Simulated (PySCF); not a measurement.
# C4H12BN: a tour of settings, part 2 of 3

PySCF 2.14.0. Atoms count from 0. The steps go on from the part before.

## (3) Spin-spin couplings: PBE/IGLO-II

What the job is given:

```
{"job": {"kind": "j", "xc": "PBE", "basis": "IGLO-II"}, "charge": 0, "multiplicity": 1}
B     -1.284782     1.507122    -0.215477
N     -0.566952     0.103803     0.267847
C     -1.483762    -1.029090     0.182142
C      0.654151    -0.149185    -0.460040
C      1.704980    -1.043192     0.130305
C      1.939729     0.436393     0.023439
H     -2.220525     1.649020     0.510491
H     -1.597220     1.348164    -1.353973
H     -0.460998     2.356128    -0.073109
H     -0.336562     0.271604     1.243578
H     -2.371948    -0.816296     0.771931
H     -1.787634    -1.152220    -0.855651
H     -1.018729    -1.954166     0.533669
H      0.475299    -0.185636    -1.526725
H      1.532020    -1.455658     1.113974
H      2.250206    -1.705435    -0.524040
H      2.643349     0.800291    -0.708357
H      1.920617     1.024671     0.928341
```

Method: PBE/IGLO-II indirect spin-spin coupling, non-relativistic, gas phase.

What it wrote:

```text
coarse grid: 13936 points
cycle   1  E = -238.8334839037  dE =  4.422e-01  |g| = 6.107e-01  |ddm| = 2.964e+00
cycle   2  E = -238.7597772863  dE =  7.371e-02  |g| = 7.956e-01  |ddm| = 1.348e+00
cycle   3  E = -238.9460485629  dE = -1.863e-01  |g| = 8.100e-02  |ddm| = 7.737e-01
cycle   4  E = -238.9470580513  dE = -1.009e-03  |g| = 4.397e-02  |ddm| = 1.071e-01
cycle   5  E = -238.9475160450  dE = -4.580e-04  |g| = 1.091e-02  |ddm| = 4.204e-02
cycle   6  E = -238.9475408955  dE = -2.485e-05  |g| = 4.552e-03  |ddm| = 1.358e-02
cycle   7  E = -238.9475456014  dE = -4.706e-06  |g| = 5.815e-04  |ddm| = 3.640e-03
final grid: 131496 points
cycle   8  E = -238.9273309464  dE = -1.430e-04  |g| = 1.348e-02  |ddm| = 5.793e-02
cycle   9  E = -238.9272828371  dE =  4.811e-05  |g| = 1.881e-02  |ddm| = 2.342e-02
cycle  10  E = -238.9273754563  dE = -9.262e-05  |g| = 2.025e-03  |ddm| = 1.561e-02
cycle  11  E = -238.9273762878  dE = -8.315e-07  |g| = 8.003e-04  |ddm| = 2.252e-03
cycle  12  E = -238.9273764167  dE = -1.289e-07  |g| = 1.399e-04  |ddm| = 4.890e-04
cycle  13  E = -238.9273764211  dE = -4.415e-09  |g| = 4.577e-05  |ddm| = 1.539e-04
cycle  14  E = -238.9273764217  dE = -5.677e-10  |g| = 6.958e-06  |ddm| = 4.577e-05
converged SCF energy = -238.9273764217

Indirect spin-spin couplings (Hz)
  i      j    bonds     total        FC       PSO       DSO        SD
  0 B    1 N    1     -1.580    -1.071     0.035    -0.104    -0.440
  0 B    2 C    2      0.606     0.749    -0.113    -0.016    -0.015
  0 B    3 C    2      0.460     0.579    -0.130     0.029    -0.018
  0 B    4 C    3      1.545     1.626     0.012    -0.097     0.004
  0 B    5 C    3      0.454     0.471    -0.006    -0.015     0.004
  0 B    6 H    1     89.351    88.960    -0.672     0.762     0.301
  0 B    7 H    1     92.147    91.776    -0.724     0.793     0.303
  0 B    8 H    1     90.879    90.493    -0.708     0.782     0.313
  0 B    9 H    2     -2.764    -2.740     0.038    -0.138     0.075
  0 B   10 H    3      0.781     0.830    -0.065     0.032    -0.016
  0 B   11 H    3      1.362     1.419    -0.057     0.015    -0.015
  0 B   12 H    3      4.204     4.249     0.536    -0.604     0.024
  0 B   13 H    3      1.513     1.539    -0.091     0.075    -0.010
  0 B   14 H    4     -0.158    -0.130     0.299    -0.340     0.014
  0 B   15 H    4      0.171     0.204     0.370    -0.410     0.007
  1 N    2 C    1     -3.320    -2.426    -0.057    -0.094    -0.742
  1 N    3 C    1     -4.276    -3.806     0.263    -0.122    -0.610
  1 N    4 C    2      1.109     0.978     0.121     0.002     0.007
  1 N    5 C    2      0.207     0.076     0.114     0.000     0.017
  1 N    6 H    2     -1.983    -1.949     0.029    -0.057    -0.006
  1 N    7 H    2      0.140     0.204     0.027    -0.058    -0.032
  1 N    8 H    2     -1.404    -1.376     0.039    -0.062    -0.006
  1 N    9 H    1    -63.040   -60.881    -1.590    -0.490    -0.079
  1 N   10 H    2     -0.918    -0.807    -0.149     0.035     0.002
  1 N   11 H    2     -0.189    -0.056    -0.146     0.022    -0.010
  1 N   12 H    2      0.731     0.803    -0.139     0.055     0.011
  1 N   13 H    2     -3.571    -3.483    -0.094     0.017    -0.012
  1 N   14 H    3     -2.448    -2.496     0.035    -0.035     0.048
  1 N   15 H    3     -0.786    -0.817    -0.120     0.161    -0.010
  1 N   16 H    3     -1.909    -1.938    -0.117     0.154    -0.007
  1 N   17 H    3     -2.687    -2.695     0.016    -0.047     0.040
  2 C    3 C    2      0.723     0.932    -0.227     0.018         -
  2 C    4 C    3      1.327     1.383    -0.049    -0.007         -
  2 C    5 C    3      2.979     3.116    -0.054    -0.083         -
  2 C    6 H    3      3.210     3.218    -0.033     0.025         -
  2 C    7 H    3      3.938     3.955    -0.033     0.017         -
  2 C    8 H    3     10.513    10.559     0.328    -0.373         -
  2 C    9 H    2     -1.969    -1.970     0.291    -0.291         -
  2 C   10 H    1    123.914   122.866     0.295     0.754         -
  2 C   11 H    1    125.874   124.838     0.247     0.790         -
  2 C   12 H    1    117.677   116.469     0.416     0.792         -
  2 C   13 H    3      1.204     1.223     0.010    -0.029         -
  2 C   14 H    4     -0.169    -0.180    -0.047     0.058         -
  2 C   16 H    4      0.910     0.950     0.326    -0.366         -
  2 C   17 H    4     -0.451    -0.400     0.226    -0.277         -
  3 C    4 C    1      8.264     8.976    -0.943     0.232         -
  3 C    5 C    1     12.532    13.396    -1.096     0.232         -
  3 C    6 H    3      9.481     9.520     0.259    -0.298         -
  3 C    7 H    3      4.106     4.118    -0.141     0.129         -
  3 C    8 H    3      1.992     2.002    -0.174     0.164         -
  3 C    9 H    2     -3.365    -3.462     0.228    -0.131         -
  3 C   10 H    3     10.555    10.616     0.402    -0.463         -
  3 C   11 H    3      2.206     2.241    -0.146     0.110         -
  3 C   12 H    3      2.094     2.125    -0.145     0.114         -
  3 C   13 H    1    165.124   164.249    -0.379     1.254         -
  3 C   14 H    2     -2.607    -2.675     0.281    -0.212         -
  3 C   15 H    2     -0.400    -0.494     0.314    -0.220         -
  3 C   16 H    2     -0.801    -0.850     0.267    -0.218         -
  3 C   17 H    2     -3.354    -3.383     0.243    -0.214         -
  4 C    5 C    1      8.154     8.419    -0.446     0.182         -
  4 C    6 H    4      2.242     2.272     0.250    -0.280         -
  4 C    7 H    4     -0.195    -0.142     0.204    -0.258         -
  4 C    8 H    4      0.874     0.921     0.181    -0.228         -
  4 C    9 H    3      1.222     1.161    -0.003     0.064         -
  4 C   10 H    4      0.189     0.213     0.274    -0.298         -
  4 C   13 H    2      0.603     0.599     0.286    -0.283         -
  4 C   14 H    1    141.531   139.998     0.613     0.920         -
  4 C   15 H    1    146.797   145.419     0.512     0.866         -
  4 C   16 H    2     -2.182    -2.298     0.468    -0.352         -
  4 C   17 H    2     -1.562    -1.646     0.409    -0.325         -
  5 C    6 H    4      0.384     0.403     0.187    -0.206         -
  5 C    8 H    4      1.335     1.336    -0.190     0.188         -
  5 C    9 H    3      2.041     1.996    -0.110     0.155         -
  5 C   10 H    4      1.369     1.406     0.315    -0.353         -
  5 C   11 H    4     -0.215    -0.144     0.249    -0.320         -
  5 C   12 H    4      0.238     0.277     0.200    -0.239         -
  5 C   13 H    2     -0.938    -0.922     0.260    -0.277         -
  5 C   14 H    2     -1.678    -1.775     0.410    -0.313         -
  5 C   15 H    2     -2.214    -2.345     0.481    -0.351         -
  5 C   16 H    1    149.403   148.111     0.431     0.861         -
  5 C   17 H    1    144.798   143.418     0.471     0.909         -
  6 H    7 H    2     -8.396    -8.293     1.166    -1.269         -
  6 H    8 H    2     -8.418    -8.309     1.156    -1.265         -
  6 H    9 H    3      1.464     1.544    -0.365     0.286         -
  6 H   11 H    4     -0.235    -0.139     0.346    -0.442         -
  6 H   12 H    4      0.291     0.392     1.319    -1.420         -
  6 H   13 H    4     -0.178    -0.073     1.078    -1.184         -
  6 H   14 H    5     -0.220    -0.155     0.696    -0.761         -
  7 H    8 H    2     -8.700    -8.600     1.117    -1.217         -
  7 H    9 H    3      4.351     4.520     2.255    -2.423         -
  7 H   10 H    4     -0.163    -0.070     0.288    -0.381         -
  7 H   11 H    4     -0.206    -0.279    -1.237     1.309         -
  8 H    9 H    3      1.341     1.424    -0.331     0.248         -
  8 H   10 H    4      0.287     0.396     1.047    -1.156         -
  8 H   11 H    4     -0.200    -0.087     1.098    -1.211         -
  8 H   12 H    4      3.011     3.104     1.512    -1.605         -
  9 H   10 H    3      2.927     3.072     0.132    -0.276         -
  9 H   11 H    3     12.759    12.918     3.340    -3.500         -
  9 H   12 H    3      2.089     2.260     0.401    -0.571         -
  9 H   13 H    3     10.592    10.759     3.289    -3.456         -
  9 H   14 H    4     -0.162    -0.234    -1.526     1.597         -
  9 H   15 H    4     -0.359    -0.222     1.642    -1.778         -
  9 H   16 H    4     -0.323    -0.202     1.486    -1.607         -
 10 H   11 H    2    -13.565   -13.438     2.234    -2.362         -
 10 H   12 H    2    -10.108    -9.986     2.395    -2.516         -
 10 H   13 H    4     -0.348    -0.216     1.573    -1.704         -
 10 H   16 H    5      0.163     0.257     1.332    -1.426         -
 10 H   17 H    5     -0.204    -0.121     0.848    -0.930         -
 11 H   12 H    2    -10.467   -10.361     2.256    -2.362         -
 13 H   14 H    3      3.813     3.980     2.505    -2.672         -
 13 H   15 H    3      6.130     6.217     0.135    -0.223         -
 13 H   16 H    3      7.287     7.377     0.076    -0.165         -
 13 H   17 H    3      3.602     3.777     2.478    -2.653         -
 14 H   15 H    2     -7.866    -7.890     2.829    -2.805         -
 14 H   16 H    3      6.462     6.601     2.597    -2.736         -
 14 H   17 H    3     10.113    10.193     0.170    -0.249         -
 15 H   16 H    3      9.124     9.213     0.371    -0.461         -
 15 H   17 H    3      6.434     6.574     2.604    -2.744         -
 16 H   17 H    2     -8.649    -8.648     2.817    -2.818         -
```

Wall time 36 s (1 thread of Arm Neoverse V1, shared host); peak memory 0.68 GiB.

Key values: J(C3,H13) 165.1 Hz, J(C5,H16) 149.4 Hz, J(C4,H15) 146.8 Hz (means over like pairs).

## (4) Nuclear shieldings: mPW1PW91/pcSseg-1

Settings changed since step 3:

```diff
@@ -1,2 +1,2 @@
-{"job": {"kind": "j", "xc": "PBE", "basis": "IGLO-II"}, "charge": 0, "multiplicity": 1}
+{"job": {"kind": "nmr", "xc": "mPW1PW91", "basis": "pcSseg-1", "pop": true, "grid": 3, "scf": {"conv": 1e-11}}, "charge": 0, "multiplicity": 1}
 B     -1.284782     1.507122    -0.215477
```

Method: GIAO mPW1PW91/pcSseg-1 NMR shielding, non-relativistic, gas phase.

What it wrote:

```text
final grid: 202120 points
cycle   1  E = -239.0667134395  dE =  6.670e-01  |g| = 4.270e-01  |ddm| = 3.482e+00
cycle   2  E = -239.0811476066  dE = -1.443e-02  |g| = 4.034e-01  |ddm| = 8.701e-01
cycle   3  E = -239.1237502916  dE = -4.260e-02  |g| = 6.357e-02  |ddm| = 3.695e-01
cycle   4  E = -239.1244494870  dE = -6.992e-04  |g| = 2.724e-02  |ddm| = 7.056e-02
cycle   5  E = -239.1246238162  dE = -1.743e-04  |g| = 3.996e-03  |ddm| = 2.726e-02
cycle   6  E = -239.1246272272  dE = -3.411e-06  |g| = 1.639e-03  |ddm| = 5.434e-03
cycle   7  E = -239.1246278688  dE = -6.417e-07  |g| = 1.876e-04  |ddm| = 1.432e-03
cycle   8  E = -239.1246278769  dE = -8.049e-09  |g| = 6.265e-05  |ddm| = 2.377e-04
cycle   9  E = -239.1246278778  dE = -9.081e-10  |g| = 1.564e-05  |ddm| = 6.312e-05
cycle  10  E = -239.1246278778  dE = -5.844e-11  |g| = 3.160e-06  |ddm| = 1.599e-05
cycle  11  E = -239.1246278778  dE = -2.785e-12  |g| = 9.601e-07  |ddm| = 4.076e-06
converged SCF energy = -239.1246278778

GIAO shielding tensors (ppm)
atom      isotropic    diamagn.    paramagn.     s11        s22        s33       span
  0 B      119.581     189.329     -69.748     99.854    103.837    155.052     55.198
  1 N      196.326     320.736    -124.410    159.429    198.753    230.797     71.368
  2 C      142.757     247.272    -104.515    114.767    127.888    185.616     70.849
  3 C      147.041     247.808    -100.767    106.192    125.838    209.093    102.900
  4 C      178.278     254.392     -76.114    147.137    174.850    212.846     65.709
  5 C      176.075     253.322     -77.247    145.231    174.483    208.511     63.280
  6 H       29.861      31.307      -1.446     26.741     27.572     35.270      8.530
  7 H       29.877      31.385      -1.508     26.990     27.640     35.000      8.010
  8 H       29.615      31.541      -1.925     25.861     27.783     35.201      9.340
  9 H       30.451      35.215      -4.764     25.017     27.772     38.563     13.545
 10 H       28.935      29.420      -0.485     24.238     26.802     35.765     11.527
 11 H       29.157      30.133      -0.976     25.999     26.928     34.544      8.545
 12 H       29.329      30.585      -1.256     24.230     28.303     35.453     11.223
 13 H       29.704      32.330      -2.626     23.914     28.550     36.649     12.735
 14 H       31.580      32.286      -0.707     26.748     28.746     39.246     12.498
 15 H       31.174      30.713       0.462     25.587     26.478     41.458     15.872
 16 H       30.836      30.527       0.310     25.456     26.112     40.941     15.485
 17 H       31.193      32.020      -0.827     26.291     28.432     38.857     12.566
```

Wall time 30 s (1 thread of Arm Neoverse V1, shared host); peak memory 0.7 GiB.

Shifts follow as δ = σ(reference) − σ, with reference shieldings (ppm) from runs at the same level and on the same kind of geometry: 1H TMS 31.77, 13C TMS 186.1, 15N NH3 266.3, 11B BF3·OEt2 100.1. The references are single molecules in the gas phase, so shifts against H2O, NH3, PH3, H3PO4 or CFCl3 are not on the usual liquid scales and can be off by tens of ppm. Atoms listed in one row are averaged.

```csv
atoms,environment,σ (ppm),δ (ppm)
C2,methyl carbon bonded to N,142.8,43.3
C3,three-membered-ring carbon,147.0,39.0
C5,three-membered-ring carbon,176.1,10.0
C4,three-membered-ring carbon,178.3,7.8
"H10, H11, H12",hydrogen on a methyl carbon bonded to N,29.14,2.63
H13,hydrogen on a three-membered-ring carbon,29.70,2.06
"H6, H7, H8",hydrogen on a boron bonded to N,29.78,1.98
H9,hydrogen on a donor nitrogen of a Lewis adduct,30.45,1.32
H16,hydrogen on a three-membered-ring carbon,30.84,0.93
H15,hydrogen on a three-membered-ring carbon,31.17,0.59
H17,hydrogen on a three-membered-ring carbon,31.19,0.57
H14,hydrogen on a three-membered-ring carbon,31.58,0.19
B0,"boron bonded to N, 3 H",119.6,-19.4
N1,donor nitrogen of a Lewis adduct,196.3,69.9
```

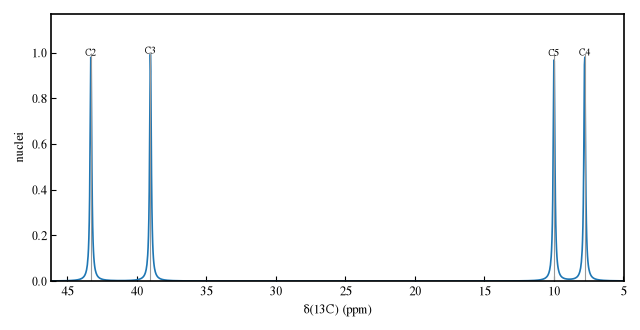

13C lines at the computed shifts, without couplings. Lines are broadened to a width of 0.14 ppm (Lorentzian).

Charges from the same density, by scheme (e):

```csv
atoms,Mulliken,IAO,Hirshfeld,ESP fit
B0,-0.06,-0.39,-0.10,-0.14
N1,-0.47,-0.13,0.01,-0.23
C2,-0.08,-0.30,-0.04,-0.40
C3,-0.09,-0.03,0.03,0.03
C4,-0.19,-0.31,-0.09,-0.35
C5,-0.17,-0.28,-0.07,-0.28
```

Mulliken charges:

B0 -0.06; N1 -0.47; C2 -0.08; C3 -0.09; C4 -0.19; C5 -0.17; H6 -0.09; H7 -0.08; H8 -0.08; H9 0.23; H10 0.14; H11 0.14; H12 0.12; H13 0.15; H14 0.13; H15 0.14; H16 0.14; H17 0.14

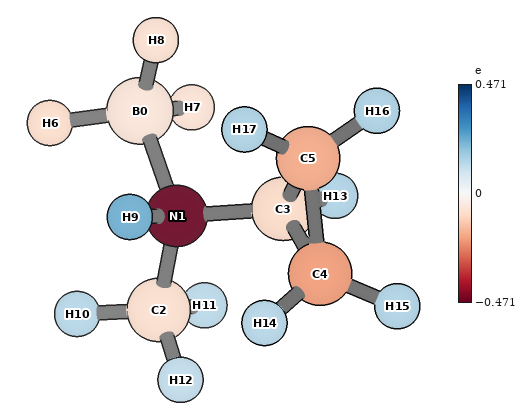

Mulliken charges, as colours on the atoms.

Mayer bond orders: B0–N1 0.59, N1–C2 0.93, N1–C3 0.91, C3–C4 0.95, C4–C5 0.97, C5–C3 0.98.

Ring of atoms C3, C4, C5: NICS(0) -41.2, NICS(1) -8.6, NICS(1)zz -20.8 ppm (means of both faces).

The two faces differ (NICS(1)zz -17.9 and -23.6 ppm).

In rings of three or four atoms NICS is ruled by the nearby σ bonds, so it says little on aromaticity.

(Continued in part 3 of 3.)
